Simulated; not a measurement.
## Electronic structure of AlCl$_{2}$H$_{2}$N···CH$_{4}$ in real space

```csv
atom,x (Å),y (Å),z (Å)
Al,-1.1861,-0.2917,-0.7280
C,1.4425,-0.5025,1.0207
Cl,-0.2304,-1.5620,-2.0766
Cl,-2.3646,-1.0865,0.7987
H,1.0237,0.4225,0.6139
N,-1.1492,1.4387,-0.9822
H,2.1584,-0.9178,0.3135
H,1.9383,-0.2632,1.9612
H,0.6608,-1.2378,1.2214
H,-0.6563,1.8929,-1.7328
H,-1.6370,2.1074,-0.4098
```

The product side of a reaction path; geometry: PBE0-D4/def2-TZVP.

Method: RKS PBE0-D4/def2-TZVPP.

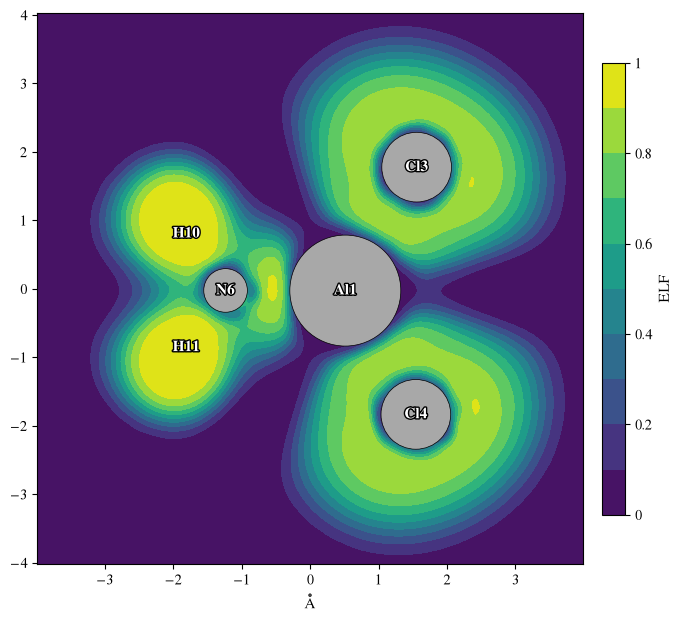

Figure 1. ELF on the plane of atoms Al1, N6 and H10. Grey discs cover the atomic cores.

Read the bonding off the picture.

Atoms in the plane: Al, Cl, N and H.
Al–N (1.75 Å): the ELF peaks at about 0.90 between the atoms (a short, strongly polar bond).
Al–Cl (2.08 Å): the ELF peaks at about 0.85 in the valence shell of Cl, 0.9 Å from its nucleus, and is about 0.80 at the midpoint.
N–H (1.01 Å): the ELF climbs to about 1 towards the hydrogen, as it does in any bond to H (a covalent bond by its length).
The ELF also peaks beside Cl4 and Cl3, away from the bonds: lone-pair regions.

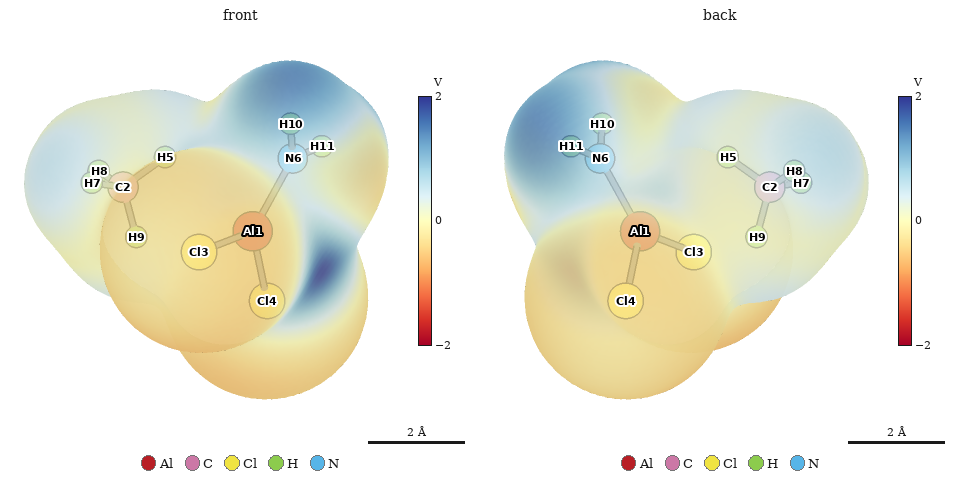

Figure 2. The electrostatic potential painted on the density surface at 0.001 e/bohr³, seen from the front and from behind; red is negative and blue positive.

Where is the surface potential most negative and most positive?

The most negative region (about −0.6 V) lies over Cl3 and Cl4, the most positive (about +1.7 V) over Al1.

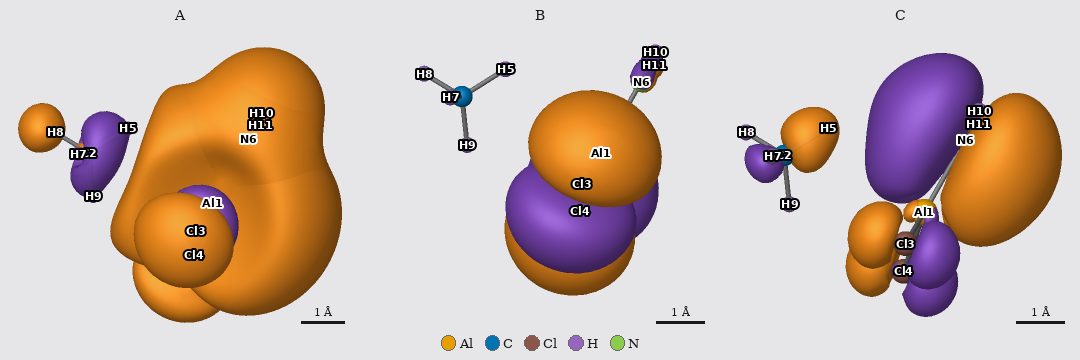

Figure 3. Three frontier orbitals at ±0.05 Å⁻³ᐟ² (orange and purple are the two phases), in no order.

Order the three orbitals by energy and name them.

B is the HOMO−1 (−9.10 eV). By Hirshfeld shares it lies mainly on Cl3 (about 50 %) and Cl4 (about 45 %); largely a combination of lone pairs on Cl3 and Cl4. C is the HOMO (−7.90 eV). By Hirshfeld shares it lies mainly on N6 (about 70 %); largely a lone pair of N6. A is the LUMO (−0.33 eV). It lies mainly on Al1 (about 45 %), Cl3 (about 15 %), Cl4 (about 15 %) and N6 (about 10 %).

What is the HOMO–LUMO gap?

7.57 eV between the orbital energies.

Run time: the PBE0-D4/def2-TZVPP run behind this (11 atoms in its input) needed 2.4 s of wall time on 8 threads of Arm Neoverse V1. Command: `dft run in.yaml --threads 8 --pin off --events-out ev --progress --plain --max-ram 19148MiB`. The host was shared, so the time is rough. The program was a development build.
